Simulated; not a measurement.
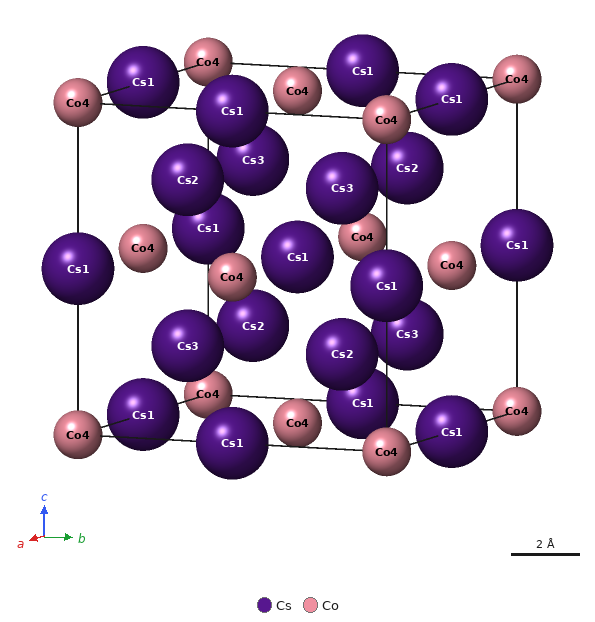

The structure (spheres-only view of the cell 4 times as large as that of the calculation, set on its symmetry axes, seen slightly off an axis; atoms are numbered from 1 in the order of the input).

## Cs3Co: single-point calculation

System: Cs3Co (4 atoms in the cell).
Method: DFT, PBE, plane waves, PAW, Ueff = 8 eV on Co d, spin-polarised.

The structure was made by swapping elements on the sites of another compound; it need not be a known phase. Figures and captions count atoms from 1; the log counts them from 0 in places.

### Input file
```yaml
crystal:
  lattice:
    - [0.0, 4.9879293504, 4.9879293504]
    - [4.9879293504, 0.0, 4.9879293504]
    - [4.9879293504, 4.9879293504, 0.0]
  atoms:
    - { symbol: Cs, position: [0.5, 0.5, 0.5], spin: -0.14 }
    - { symbol: Cs, position: [0.25, 0.25, 0.25], spin: -0.13 }
    - { symbol: Cs, position: [0.75, 0.75, 0.75], spin: -0.13 }
    - { symbol: Co, position: [0.0, 0.0, 0.0], spin: 1.81 }
basis:
  ecutwfc: 420
kpoints:
  mp_grid: { grid: [10, 10, 10] }
hamiltonian:
  xc: pbe
  hubbard: { sites: [{ species: Co, l: d, u_eff: 8.0 }], double_counting: amf }
scf:
  occupations: { method: gaussian, width: 0.1 }
  algorithm: density_mixing
output:
  forces: true
  eigenvalues: true
  stress: true
magnetization:
  spin_polarized: true
```

Command:
```bash
dft run input.yaml --threads 1 --pin off --max-ram 2560MiB --backend cpu --events-out ev --progress --plain --runs-dir out
```

### The program's output
```
Cs: projections on atomic orbitals take those of the free atom [Kr 4d10] 5s2 5p6 6s1, of charge +0.00 (hamiltonian.pseudopotentials.projection_atoms); the dataset's partial waves leave at most 8.5e-6 of an orbital's norm unspanned inside its sphere
Co: projections on atomic orbitals take those of the free atom [Ne] 3s2 3p6 3d7 4s2, of charge +0.00 (hamiltonian.pseudopotentials.projection_atoms); the dataset's partial waves leave at most 1.4e-6 of an orbital's norm unspanned inside its sphere
Engine: dft, aarch64-unknown-linux-gnu
Pseudopotentials: kind: paw
Pseudopotential: Cs, paw, valence charge 9, recommended cutoff 420 eV (normal), Cs.paw
Pseudopotential: Co, paw, valence charge 17, recommended cutoff 420 eV (normal), Co.paw
Functional definition: PBE
  parameter kappa = 0.804
  parameter beta = 0.06672455060314922
  exchange = pbe_x(kappa = kappa, mu = beta*pi^2/3)
  correlation = pbe_c(beta = beta)
Crystal: 4 atoms, lattice volume = 248.194 Å³
Basis set: ecut = 420 eV, 4909 PW (Γ), exchange–correlation on 96×96×96 points (8 copies of the dense FFT grid, shifted against one another)
Bands: 28, of which v1, the nominal top of the filled ones, is band 22 counted from 1 (21 counted from 0)
Symmetry: 48 space group operations
Space group: Fm-3m (ITA 225), of the structure as read, at distance tolerance 6.3e-5 Å
Magnetic group: BNS 225.116 (UNI 1618), of the structure as read, at distance tolerance 6.3e-5 Å
k-points: 47 of 1000
Non-local potential: Cs, projectors of the file, l = 0: 3, l = 1: 2, l = 2: 2, l = 3: 2
Non-local potential: Co, projectors of the file, l = 0: 3, l = 1: 2, l = 2: 3, l = 3: 1
PAW form: soft (Blöchl's): semilocal exchange-correlation on the pseudo side does not see the compensation charge
PAW one-centre angular grid: Cs, 194 points (default); XC on 64 Gauss nodes
PAW one-centre angular grid: Co, 590 points (default); XC on 64 Gauss nodes
Initial density: superposition of atomic densities (chi_scale 0.1, normalization cell, long waves kept (reshape's long-wave potential 0.00 eV rms))
Starting moments: Σ|m| = 2.21 μB on 4 of 4 sites
Initial wavefunctions: pseudopotential atomic-orbital guess
Functional: x = pbe(κ = 0.804, μ = 0.2195149727645171), c = pbe(β = 0.06672455060314922)
SCF iter   1: F=—  HF=-22135.155114 eV  |F-HF|=—  |Δ(HF+E_count)|=         —  Δρ=8.02e-2 (↑6.95e-3 ↓8.02e-2)  dr2=1.78e1  dr2_m=3.74e0  M=2.819 μB ∫|m|=3.601 μB  β_m=0.30  ethr=3.10e-3  ⟨swp⟩=6.6  Hψ=12035  notcnv=0
preconditioner: auto → Kerker (q_TF=auto, 2.045 Å⁻¹)  [metal: Δε(μ)=0.009 eV  Ē_g=7.800 eV  σ=0.100 eV  W_gap=0.05  n_scr=26 (ndim 8)  ℏωp=12.9 eV  f_vac=0.000  D(μ)=15.54/eV (n_scr^D=168)]
spin=Collinear: Kerker preconditioning applied to the charge; magnetization (m = ρ↑ − ρ↓) channel mixes plain (no charge-response kernel on spin).
SCF iter   2: F=—  HF=-22139.933761 eV  |F-HF|=—  |Δ(HF+E_count)|=    4.78e0  Δρ=1.45e-1 (↑3.45e-2 ↓1.45e-1)  dr2=6.73e1  dr2_m=7.20e0  M=0.000 μB ∫|m|=0.324 μB  β_m=0.30  ethr=3.10e-3  ⟨swp⟩=3.0  Hψ=7086  notcnv=0  defer=6
preconditioner: auto → Resta (q_TF=auto, 2.045 Å⁻¹)  ε∞=3.3  [insulator: Δε(μ)=1.266 eV  Ē_g=8.465 eV  σ=0.100 eV  W_gap=1.00  n_scr=26 (ndim 8)  ℏωp=12.9 eV  f_vac=0.000  D(μ)=0.00/eV (n_scr^D=0)  ε∞_Penn≈3.3]
spin=Collinear: Resta preconditioning applied to the charge; magnetization (m = ρ↑ − ρ↓) channel mixes plain (no charge-response kernel on spin).
SCF iter   3: F=—  HF=-22135.163400 eV  |F-HF|=—  |Δ(HF+E_count)|=    4.77e0  Δρ=4.22e-2 (↑2.09e-2 ↓4.22e-2)  dr2=9.69e0  dr2_m=2.87e-1  M=0.760 μB ∫|m|=1.365 μB  β_m=0.30  ethr=3.10e-3  ⟨swp⟩=3.1  Hψ=6227  notcnv=0  defer=151
SCF iter   4: F=—  HF=-22135.426886 eV  |F-HF|=—  |Δ(HF+E_count)|=   2.63e-1  Δρ=4.66e-2 (↑1.60e-2 ↓4.66e-2)  dr2=2.39e0  dr2_m=2.17e0  M=2.208 μB ∫|m|=2.675 μB  β_m=0.30  ethr=3.10e-3  ⟨swp⟩=2.6  Hψ=4134  notcnv=0  defer=89
SCF iter   5: F=—  HF=-22136.498660 eV  |F-HF|=—  |Δ(HF+E_count)|=    1.07e0  Δρ=2.32e-2 (↑2.32e-2 ↓1.08e-2)  dr2=2.48e-1  dr2_m=6.12e-1  M=1.987 μB ∫|m|=2.366 μB  β_m=0.30  ethr=3.10e-3  ⟨swp⟩=2.1  Hψ=3874  notcnv=0  defer=63
SCF iter   6: F=—  HF=-22137.433637 eV  |F-HF|=—  |Δ(HF+E_count)|=   9.35e-1  Δρ=5.13e-2 (↑1.14e-2 ↓5.13e-2)  dr2=4.63e0  dr2_m=2.22e0  M=2.807 μB ∫|m|=3.101 μB  β_m=0.30  ethr=5.63e-4  ⟨swp⟩=2.7  Hψ=6142  notcnv=0  defer=33
SCF iter   7: F=—  HF=-22138.399397 eV  |F-HF|=—  |Δ(HF+E_count)|=   9.66e-1  Δρ=4.28e-2 (↑3.68e-3 ↓4.28e-2)  dr2=4.65e0  dr2_m=1.20e0  M=2.887 μB ∫|m|=3.126 μB  β_m=0.30  ethr=5.63e-4  ⟨swp⟩=2.2  Hψ=4158  notcnv=0  defer=41
SCF iter   8: F=—  HF=-22138.758378 eV  |F-HF|=—  |Δ(HF+E_count)|=   3.59e-1  Δρ=3.43e-2 (↑1.86e-3 ↓3.43e-2)  dr2=3.75e0  dr2_m=6.64e-1  M=2.935 μB ∫|m|=3.137 μB  β_m=0.30  ethr=5.63e-4  ⟨swp⟩=2.4  Hψ=4052  notcnv=0  defer=73
SCF iter   9: F=—  HF=-22139.214366 eV  |F-HF|=—  |Δ(HF+E_count)|=   4.56e-1  Δρ=3.09e-2 (↑8.21e-3 ↓3.09e-2)  dr2=4.52e0  dr2_m=2.99e-1  M=2.965 μB ∫|m|=3.132 μB  β_m=0.30  ethr=5.63e-4  ⟨swp⟩=2.6  Hψ=4686  notcnv=0  defer=60
SCF iter  10: F=—  HF=-22138.631643 eV  |F-HF|=—  |Δ(HF+E_count)|=   5.83e-1  Δρ=2.03e-2 (↑3.40e-3 ↓2.03e-2)  dr2=1.44e0  dr2_m=2.80e-1  M=3.008 μB ∫|m|=3.159 μB  β_m=0.30  ethr=5.63e-4  ⟨swp⟩=3.8  Hψ=7367  notcnv=0  defer=56
Mixer restart at iter 10: flushing history
spin-set hold released at iteration 10 (site moments contracting): the magnetisation degrees of freedom join the quasi-Newton model from the next iteration; the mixer history was flushed
SCF iter  11: F=—  HF=-22138.428168 eV  |F-HF|=—  |Δ(HF+E_count)|=   2.03e-1  Δρ=1.02e-2 (↑9.26e-3 ↓1.02e-2)  dr2=2.77e-1  dr2_m=1.90e-1  M=3.005 μB ∫|m|=3.146 μB  β_m=0.45  ethr=5.63e-4  ⟨swp⟩=3.3  Hψ=6332  notcnv=0  defer=75
SCF iter  12: F=—  HF=-22138.405993 eV  |F-HF|=—  |Δ(HF+E_count)|=   2.22e-2  Δρ=5.41e-3 (↑2.08e-3 ↓5.41e-3)  dr2=6.40e-2  dr2_m=2.93e-2  M=3.072 μB ∫|m|=3.155 μB  β_m=0.49  ethr=5.63e-4  ⟨swp⟩=2.8  Hψ=4416  notcnv=0  defer=76
SCF iter  13: F=—  HF=-22138.401565 eV  |F-HF|=—  |Δ(HF+E_count)|=   4.43e-3  Δρ=9.03e-4 (↑9.03e-4 ↓8.12e-4)  dr2=5.97e-3  dr2_m=3.31e-5  M=3.091 μB ∫|m|=3.151 μB  β_m=0.60  ethr=1.45e-4  ⟨swp⟩=2.6  Hψ=3696  notcnv=0  defer=76
SCF iter  14: F=—  HF=-22138.401354 eV  |F-HF|=—  |Δ(HF+E_count)|=   2.12e-4  Δρ=5.57e-4 (↑3.74e-4 ↓5.57e-4)  dr2=2.48e-4  dr2_m=4.63e-4  M=3.125 μB ∫|m|=3.169 μB  β_m=0.56  ethr=1.36e-5  ⟨swp⟩=2.8  Hψ=4373  notcnv=0  defer=6
SCF iter  15: F=—  HF=-22138.401647 eV  |F-HF|=—  |Δ(HF+E_count)|=   2.94e-4  Δρ=3.25e-4 (↑1.20e-4 ↓3.25e-4)  dr2=1.44e-4  dr2_m=1.02e-4  M=3.147 μB ∫|m|=3.182 μB  β_m=0.78  ethr=5.64e-7  ⟨swp⟩=2.0  Hψ=3219  notcnv=0  defer=6
SCF iter  16: F=—  HF=-22138.401837 eV  |F-HF|=—  |Δ(HF+E_count)|=   1.90e-4  Δρ=5.89e-5 (↑4.67e-5 ↓5.89e-5)  dr2=7.61e-6  dr2_m=5.01e-6  M=3.175 μB ∫|m|=3.201 μB  β_m=0.89  ethr=3.28e-7  ⟨swp⟩=2.1  Hψ=3364  notcnv=0  defer=6
SCF iter  17: F=—  HF=-22138.401833 eV  |F-HF|=—  |Δ(HF+E_count)|=   3.98e-6  Δρ=3.63e-5 (↑1.23e-5 ↓3.63e-5)  dr2=2.65e-6  dr2_m=1.02e-6  M=3.203 μB ∫|m|=3.222 μB  β_m=0.95  ethr=1.73e-8  ⟨swp⟩=3.1  Hψ=5038  notcnv=0  defer=6
SCF iter  18: F=—  HF=-22138.401839 eV  |F-HF|=—  |Δ(HF+E_count)|=   5.66e-6  Δρ=1.20e-5 (↑5.08e-6 ↓1.20e-5)  dr2=2.41e-7  dr2_m=1.47e-7  M=3.209 μB ∫|m|=3.228 μB  β_m=0.97  ethr=6.03e-9  ⟨swp⟩=2.6  Hψ=4151  notcnv=0  defer=6
SCF iter  19: F=-22138.401840 eV  HF=-22138.401840 eV  |F-HF|=1.32e-8  |Δ(HF+E_count)|=   8.39e-7  Δρ=1.39e-6 (↑1.39e-6 ↓9.18e-7)  dr2=2.25e-9  dr2_m=2.66e-9  M=3.212 μB ∫|m|=3.230 μB  ethr=2.27e-10  ⟨swp⟩=9.7  Hψ=13420  notcnv=0
SCF 1 converged in 19 iterations: F = -22138.401840 eV  dr2 = 2.25e-9
  greatest PAW one-centre occupation: 1.002 electrons in one spin orbital (limit 2), on the Co atom at site 3 (counted from 0), in its partial waves of l = 1
```

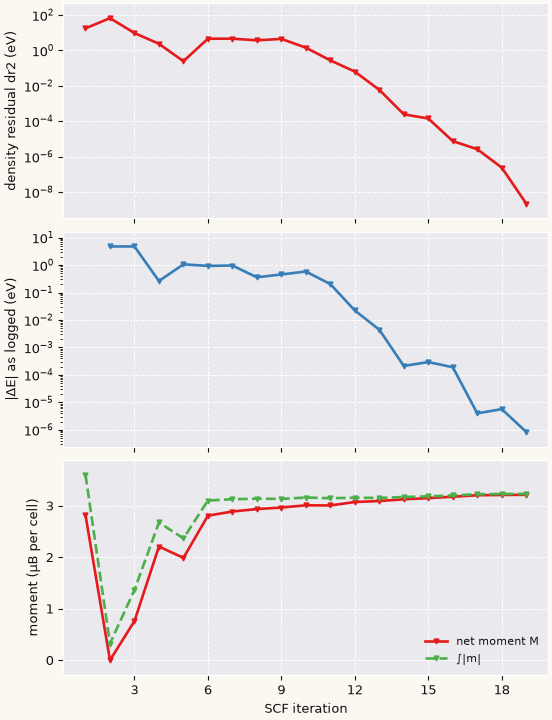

Convergence of the self-consistent field: density residual dr2, size of the energy change and magnetic moment against the SCF iteration. The residual falls unevenly and jumps up by a factor of two or more 2 times on the way down. The net moment goes from 2.8 to 3.2 μB per cell, with excursions between 0.0 and 3.2 on the way.

```
SCF converged after 19 iterations
Magnetization: 3.2120 μB (23.6060 up, 20.3940 down)
Absolute magnetization: 3.2280 μB (∫|ρ↑−ρ↓|, with the PAW one-centre terms)
Spin contamination: 0.0505 ħ² per cell (⟨S²⟩ above its minimum at these occupations)
Per-site moments (μB) at R_I (Å): [(0.00599407724434376, 1.7818653310129704), (0.007539483040880301, 1.7818653310129704), (0.00753948304088026, 1.7818653310129704), (3.1097648522272117, 1.7818653310129704)]
Free energy (F): -22138.401840 eV
Harris-Foulkes:  -22138.401840 eV  (|F-HF|=1.32e-8)
Internal energy: -22138.376589 eV  (E = F + TS)
E sigma→0 (E₀):  -22138.389215 eV
Entropy (-TS):   -0.025250 eV (-6.313 meV/atom)
Fermi energy:    4.815192 eV
--- Per-component energies (eV) ---
  E_band       = -743.417267
  E_kinetic    = 865.902162
  E_local      = -5951.248813  (includes V_loc(G=0)·N_el)
  E_nonlocal   = 547.794395
  E_hartree    = 2464.361620
  E_xc         = -673.842707
  E_vxc        = -573.536046  (∫ρ·V_xc dr)
  E_hubbard    = -4.638738  (on-site DFT+U / exact-exchange correction)
  E_vhub       = -9.277501  (the Hubbard potential's part of the band-sum identity)
  E_paw        = -16716.501295  (= ΣΔE_a)
  E_vpaw       = -551.776569  (= ΣTr[D̂ρ^β])
  E_aug_tail   = 0.000074  (compensation charges beyond the density's cutoff)
  E_ewald      = -2670.203286
  E_smearing   = -0.025250  (= −TS)
  E_closure    = -0.000000  (closes the sum)
  Σ components = -22138.401840   (vs F -22138.401840, Δ=0.00e0)
DFT+U double counting: amf (around mean field; hamiltonian.hubbard.double_counting)
--- Forces (eV/Å), atoms counted from 1 ---
  atom   1  Cs     0.00000000    -0.00000000     0.00000000
  atom   2  Cs     0.00000000     0.00000000    -0.00000000
  atom   3  Cs     0.00000000     0.00000000    -0.00000000
  atom   4  Co    -0.00000000     0.00000000    -0.00000000
  max |Σ_I F_I| component: 2.54e-17 eV/Å
--- Stress (GPa, compression-positive) ---
        0.544008       0.000000       0.000000
       -0.000000       0.544008      -0.000000
       -0.000000      -0.000000       0.544008
  P = ⅓ Tr σ = 0.5440 GPa (5.440 kbar)
--- Band table (eV; the first three rows and the last of 94) ---
  k-point 0 ↑: bands = ["-95.4658", "-58.6819", "-58.6819", "-58.6819", "-19.2468", "-18.7479", "-18.7326", "-6.1520", "-6.1520", "-6.1520", "-5.6766", "-5.6766", "-5.6766", "-5.4612", "-5.4612", "-5.4612", "-1.6259", "-1.6259", "-1.6259", "-0.5133", "-0.5133", "1.1518", "5.0023", "5.0023", "5.0023", "5.2792", "5.4074", "5.4074"]
  k-point 1 ↑: bands = ["-95.4657", "-58.6818", "-58.6818", "-58.6818", "-19.2463", "-18.7479", "-18.7331", "-6.1561", "-6.1561", "-6.1558", "-5.6702", "-5.6702", "-5.6611", "-5.4751", "-5.4633", "-5.4633", "-1.6264", "-1.6260", "-1.6260", "-0.5130", "-0.5130", "1.1944", "4.6466", "4.9479", "4.9479", "5.5362", "5.5362", "5.7302"]
  k-point 2 ↑: bands = ["-95.4657", "-58.6818", "-58.6818", "-58.6818", "-19.2452", "-18.7477", "-18.7347", "-6.1665", "-6.1665", "-6.1631", "-5.6533", "-5.6533", "-5.6227", "-5.5116", "-5.4694", "-5.4694", "-1.6278", "-1.6264", "-1.6264", "-0.5121", "-0.5121", "1.3074", "4.3020", "4.8794", "4.8794", "5.8129", "5.8129", "6.2975"]
  k-point 46 ↓: bands = ["-92.0742", "-55.3543", "-55.3543", "-55.3543", "-19.2384", "-18.7418", "-18.7394", "-6.2458", "-6.1905", "-6.1444", "-5.7082", "-5.5322", "-5.5171", "-5.5146", "-5.5048", "-5.4984", "-3.6693", "-3.6657", "2.2418", "4.3943", "4.5926", "5.1386", "5.3560", "5.3654", "5.4004", "5.5222", "6.2662", "6.3733"]
Occupation matrices written to [file]
```

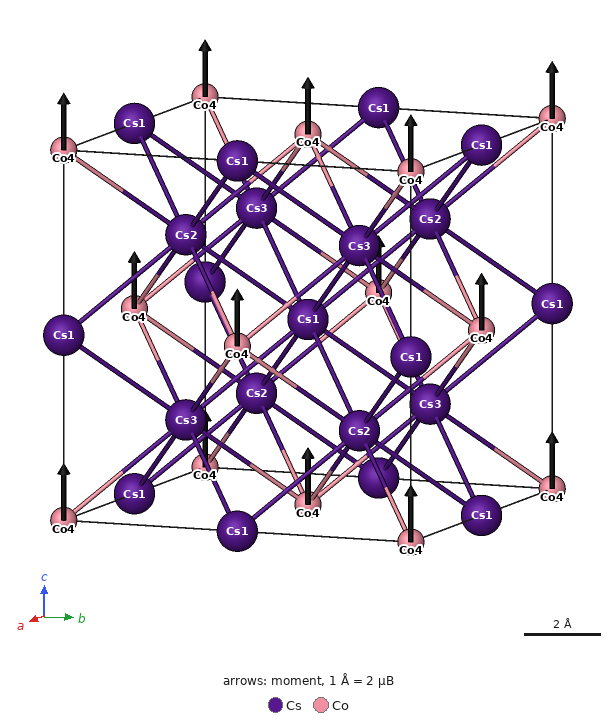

Magnetic moments of the sites as black arrows (ball-and-stick view of the cell 4 times as large as that of the calculation, set on its symmetry axes, seen slightly off an axis; atoms are numbered from 1 in the order of the input); small moments hardly show. The run is collinear, so the axis drawn is arbitrary. Site moments: Co4 (3.11 μB). They are counted near the atoms and needn't add up to the moment of the cell.

### Results in brief

| quantity | value |
| --- | --- |
| outcome | converged |
| space group (tolerance 0.01 Å) | Fm-3m (225) |
| electrons treated | 44 |
| free energy | −22138.4018 eV |
| Fermi energy | 4.815 eV |
| gap on the k-point mesh | none (metallic) |
| net moment of the cell | 3.21 μB |
| integrated absolute moment | 3.23 μB |
| pressure | 0.54 GPa |
| largest force (length of the vector) | under 0.001 eV/Å |
| hardware | 1 thread of Arm Neoverse V1, 24 GiB of memory available, shared host |
| wall time | 80 s |
| peak memory | 0.91 GiB |

Settings chosen away from the usual ones: scf.algorithm set to density_mixing; hamiltonian.hubbard set to {"sites": [{"species": "Co", "l": "d", "u_eff": 8.0}], "double_counting": "amf"}.
